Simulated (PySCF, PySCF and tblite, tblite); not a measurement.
# C5H10O: a scan of pseudorotation, part 4 of 4

PySCF and tblite. Atoms count from 0.

### Step 18. Couplings, coordinate held at 288: B3LYP/6-31G*+pcJ-1

What the job is given:

```
{"job": {"kind": "j", "xc": "B3LYP", "basis": {"default": "6-31G*", "H": "pcJ-1"}, "nuclei": ["H"], "every": 4, "pop": false}, "charge": 0, "multiplicity": 1}
C     -1.594529     0.606486    -0.005922
C     -0.563194    -0.509957     0.125185
C      0.690828    -0.055775     0.879435
C      1.535061     0.566941    -0.232708
O      1.191255    -0.101933    -1.434290
C      0.036304    -0.899336    -1.231987
H     -1.169875     1.462314    -0.524461
H     -2.457947     0.257815    -0.568377
H     -1.932375     0.926460     0.977509
H     -1.028086    -1.373836     0.605812
H      1.205253    -0.919522     1.302457
H      0.473504     0.651390     1.676740
H      1.317830     1.638572    -0.343111
H      2.609908     0.450162    -0.064373
H     -0.653206    -0.725758    -2.062967
H      0.331507    -1.958279    -1.238246
```

The log of the run:

```text
coarse grid: 12720 points
cycle   1  E = -271.7301291010  dE =  6.571e-01  |g| = 6.455e-01  |ddm| = 3.221e+00
cycle   2  E = -271.6380432520  dE =  9.209e-02  |g| = 9.486e-01  |ddm| = 1.470e+00
cycle   3  E = -271.8195176000  dE = -1.815e-01  |g| = 9.481e-02  |ddm| = 9.457e-01
cycle   4  E = -271.8210720518  dE = -1.554e-03  |g| = 4.092e-02  |ddm| = 1.036e-01
cycle   5  E = -271.8214619516  dE = -3.899e-04  |g| = 7.499e-03  |ddm| = 4.201e-02
cycle   6  E = -271.8214736774  dE = -1.173e-05  |g| = 1.720e-03  |ddm| = 8.243e-03
cycle   7  E = -271.8214743699  dE = -6.925e-07  |g| = 2.653e-04  |ddm| = 1.507e-03
final grid: 120968 points
cycle   8  E = -271.7749700412  dE = -4.275e-05  |g| = 7.576e-03  |ddm| = 2.468e-02
cycle   9  E = -271.7749600524  dE =  9.989e-06  |g| = 1.011e-02  |ddm| = 1.439e-02
cycle  10  E = -271.7749841963  dE = -2.414e-05  |g| = 1.003e-03  |ddm| = 8.592e-03
cycle  11  E = -271.7749843807  dE = -1.844e-07  |g| = 2.924e-04  |ddm| = 1.081e-03
cycle  12  E = -271.7749843971  dE = -1.643e-08  |g| = 5.036e-05  |ddm| = 2.747e-04
cycle  13  E = -271.7749843976  dE = -4.908e-10  |g| = 1.751e-05  |ddm| = 6.029e-05
converged SCF energy = -271.7749843976

Indirect spin-spin couplings (Hz)
  i      j    bonds     total        FC       PSO       DSO        SD
  6 H    7 H    2    -13.765   -13.331     1.978    -2.412         -
  6 H    8 H    2    -13.336   -12.885     1.984    -2.435         -
  6 H    9 H    3     14.567    15.460     1.848    -2.741         -
  6 H   10 H    4     -0.973    -0.420     1.235    -1.789         -
  6 H   11 H    4     -0.175    -0.251    -0.191     0.267         -
  6 H   12 H    5      0.692     0.023    -1.653     2.323         -
  6 H   13 H    5     -0.367     0.001     0.770    -1.138         -
  6 H   15 H    4     -0.780    -0.212     1.206    -1.775         -
  7 H    8 H    2    -13.773   -13.292     2.100    -2.580         -
  7 H    9 H    3      4.374     4.407     0.217    -0.251         -
  7 H   10 H    4      1.287     1.784     1.251    -1.748         -
  7 H   12 H    5     -0.328    -0.040     0.633    -0.921         -
  7 H   13 H    5     -0.569    -0.069     1.147    -1.647         -
  7 H   14 H    4      0.211    -0.225    -0.965     1.401         -
  7 H   15 H    4     -0.402    -0.084     0.696    -1.013         -
  8 H    9 H    3      3.291     3.380     0.302    -0.391         -
  8 H   10 H    4     -0.515    -0.159     0.805    -1.161         -
  8 H   11 H    4      0.225    -0.222    -1.017     1.464         -
  8 H   15 H    4      1.656     2.157     1.242    -1.743         -
  9 H   10 H    3      7.997     7.823    -0.206     0.380         -
  9 H   11 H    3      0.092     0.447     0.798    -1.153         -
  9 H   12 H    4     -1.200    -0.577     1.373    -1.995         -
  9 H   13 H    4     -0.786    -0.247     1.244    -1.783         -
  9 H   14 H    3      0.184     0.567     0.877    -1.260         -
  9 H   15 H    3      6.323     6.090    -0.283     0.517         -
 10 H   11 H    2    -12.464   -12.130     1.839    -2.174         -
 10 H   12 H    3     11.593    12.469     1.678    -2.555         -
 10 H   13 H    3     10.206    10.080    -0.160     0.285         -
 10 H   14 H    4     -0.900    -0.258     1.361    -2.003         -
 11 H   12 H    3      6.608     6.449    -0.171     0.330         -
 11 H   13 H    3      0.306     0.708     0.874    -1.276         -
 11 H   15 H    4     -1.033    -0.434     1.339    -1.938         -
 12 H   13 H    2     -8.465    -8.085     1.662    -2.042         -
 12 H   14 H    4     -0.909    -0.501     0.761    -1.169         -
 13 H   14 H    4     -1.021    -0.296     1.587    -2.312         -
 13 H   15 H    4     -0.855    -0.454     0.762    -1.163         -
 14 H   15 H    2     -8.680    -8.310     1.611    -1.981         -
```

Wall time 19 s (1 thread of Arm Neoverse V1, shared host); peak memory 0.87 GiB.

Key values: HOMO -6.47 eV, LUMO 1.15 eV; dipole 1.73 D.

### Step 19. The scan in numbers

What the job is given:

```
{"job": {"smiles": "CC1CCOC1", "charge": 0, "mult": 1, "motion": "pseudorotation", "what": "5-membered ring", "atoms": [1, 2, 3, 4, 5], "ring": [1, 2, 3, 4, 5], "study": "scan", "drives": [{"terms": [["phase", [1, 2, 3, 4, 5], 1]], "values": [0, 18, 36, 54, 72, 90, 108, 126, 144, 162, 180, 198, 216, 234, 252, 270, 288, 306, 324, 342], "periodic": true}], "seed": 295, "jobs": [{"kind": "nmr", "xc": "PBE0", "basis": "pcSseg-1", "solvent": "dichloromethane", "every": 2}, {"kind": "j", "xc": "B3LYP", "basis": {"default": "6-31G*", "H": "pcJ-1"}, "nuclei": ["H"], "every": 4}], "xc": "PBE0", "basis": "pcSseg-1", "kind": "scan"}, "charge": 0, "multiplicity": 1}
C     -1.773106     0.403966     0.083071
C     -0.526428    -0.473233     0.108319
C      0.640788     0.206142     0.852947
C      1.722867     0.368354    -0.228544
O      1.051805     0.302789    -1.465559
C      0.051113    -0.675370    -1.307232
H     -1.555813     1.346569    -0.414168
H     -2.578059    -0.093962    -0.453375
H     -2.112911     0.611532     1.095671
H     -0.774394    -1.437773     0.556968
H      1.003429    -0.390939     1.687326
H      0.332346     1.178913     1.233318
H      2.247125     1.323160    -0.183524
H      2.458216    -0.448130    -0.158460
H     -0.684525    -0.532112    -2.098500
H      0.489948    -1.680961    -1.400519
```

The log of the run:

```text
coordinate    xTB      DFT (kcal/mol)
     0.00    0.037    0.567
    18.00    0.000        -
    36.00    0.026    0.405
    54.00    0.076        -
    72.00    0.112    0.108
    90.00    0.132        -
   108.00    0.152    0.000
   126.00    0.159        -
   144.00    0.158    0.325
   162.00    0.130        -
   180.00    0.081    0.693
   198.00    0.057        -
   216.00    0.073    0.541
   234.00    0.146        -
   252.00    0.249    0.410
   270.00    0.379        -
   288.00    0.494    0.595
   306.00    0.514        -
   324.10    0.395    0.781
   342.10    0.190        -
```

Shieldings (ppm) of atoms that vary much, hydrogens weighed ten times:

| coordinate (°) | DFT energy (kcal/mol) | O4 | C0 | H15 | H14 | H12 |
| --- | --- | --- | --- | --- | --- | --- |
| 0.0 | 0.57 | 270.5 | 165.4 | 27.27 | 28.49 | 28.04 |
| 36.0 | 0.41 | 274.2 | 168.7 | 27.47 | 28.60 | 27.83 |
| 72.0 | 0.11 | 289.7 | 170.4 | 27.52 | 28.45 | 27.53 |
| 108.0 | 0.00 | 297.1 | 169.4 | 27.42 | 28.24 | 27.42 |
| 144.0 | 0.33 | 288.1 | 166.7 | 27.47 | 28.15 | 27.48 |
| 180.0 | 0.69 | 279.9 | 163.1 | 27.76 | 28.02 | 27.43 |
| 216.0 | 0.54 | 285.8 | 162.8 | 28.01 | 27.96 | 27.35 |
| 252.0 | 0.41 | 301.0 | 165.9 | 27.83 | 27.89 | 27.44 |
| 288.0 | 0.59 | 304.7 | 165.9 | 27.52 | 27.87 | 27.55 |
| 324.1 | 0.78 | 289.4 | 164.4 | 27.32 | 28.10 | 27.82 |

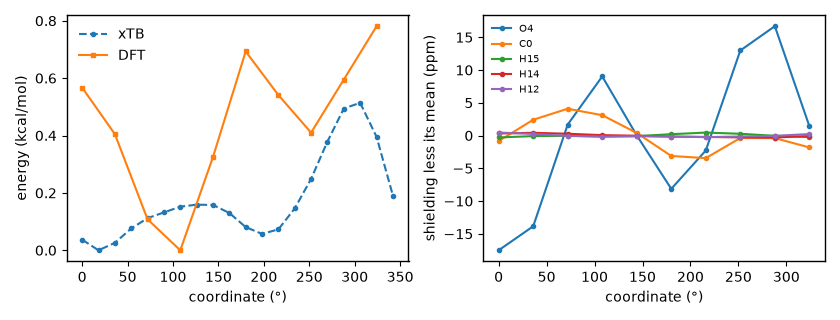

Energy and shieldings along the coordinate.

Couplings (Hz) that vary most:

| coordinate (°) | H10–H12 | H11–H13 | H9–H11 | H9–H14 | H10–H13 | H11–H12 |
| --- | --- | --- | --- | --- | --- | --- |
| 0.0 | 11.2 | 0.3 | 1.4 | 6.3 | 8.9 | 6.6 |
| 72.0 | 1.9 | 8.6 | 10.8 | 9.8 | 9.2 | 11.8 |
| 144.0 | 0.0 | 11.5 | 10.8 | 7.5 | 4.6 | 7.5 |
| 216.0 | 2.6 | 7.5 | 1.4 | 0.1 | 10.8 | 10.5 |
| 288.0 | 11.6 | 0.3 | 0.1 | 0.2 | 10.2 | 6.6 |

### Step 20. Results

What follows sums up all 4 parts.

```
                   quantity                        value
energy range along the scan  DFT 0.78, xTB 0.51 kcal/mol
             range of σ(O4)           270.5 to 304.7 ppm
```

What this shows: The coupling H10–H12 swings from 0.0 to 11.6 Hz along the coordinate. The DFT energy changes by 0.78 kcal/mol over the points computed, against kT of 0.59 kcal/mol at 298 K.
